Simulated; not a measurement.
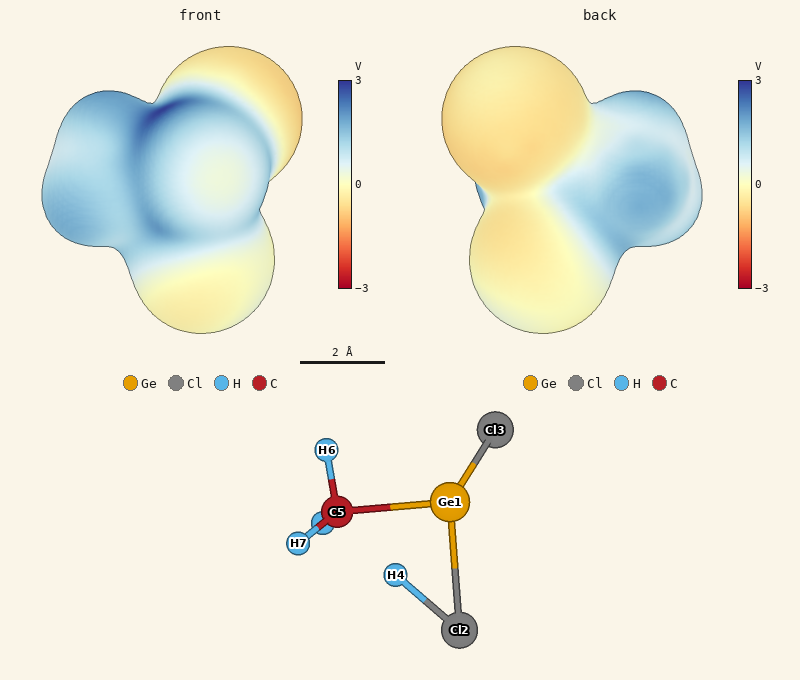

The picture shows: CH$_{4}$Cl$_{2}$Ge. The electrostatic potential painted on the density surface at 0.004 e/bohr³, seen from the front and from behind; red is negative and blue positive. The bare structure is drawn below in the same view.

A transition-state structure; geometry: PBE0-D4/def2-TZVP.

Level of theory: RKS PBE0-D4/def2-TZVPP.

Input

```
crystal:
  periodic: [false, false, false]
  atoms:
    - {symbol: Ge, position_ang: [0.991883, -1.142935, 0.126249]}
    - {symbol: Cl, position_ang: [-1.220433, -1.376223, 1.399790]}
    - {symbol: Cl, position_ang: [0.199799, -1.775281, -1.831958]}
    - {symbol: H, position_ang: [-0.689790, -0.213794, 0.676331]}
    - {symbol: C, position_ang: [0.195737, 0.841635, -0.008105]}
    - {symbol: H, position_ang: [0.838854, 1.084759, -0.861272]}
    - {symbol: H, position_ang: [0.493122, 1.453417, 0.844651]}
    - {symbol: H, position_ang: [-0.809172, 1.128423, -0.345787]}
basis:
  gaussian: {orbitals: def2-TZVPP}
hamiltonian: {xc: pbe0, dispersion: d4}
output: {orbitals: {seedname: orbitals}}
```

Launched as:

```sh
dft run in.yaml --threads 4 --pin off --events-out ev --progress --plain --max-ram 9574MiB
```

> Which sites attract a positive test charge, and which a negative one?

A positive charge is drawn to the negative regions and a negative charge to the positive ones. The most negative region (about −0.7 V) lies over Cl3, the most positive (about +2.7 V) over Ge1.

Time and hardware: a run of the PBE0-D4/def2-TZVPP calculation behind this (8 atoms in its input) took 3.2 s on 4 threads of Arm Neoverse V1. The host was shared, and the program was a development build.
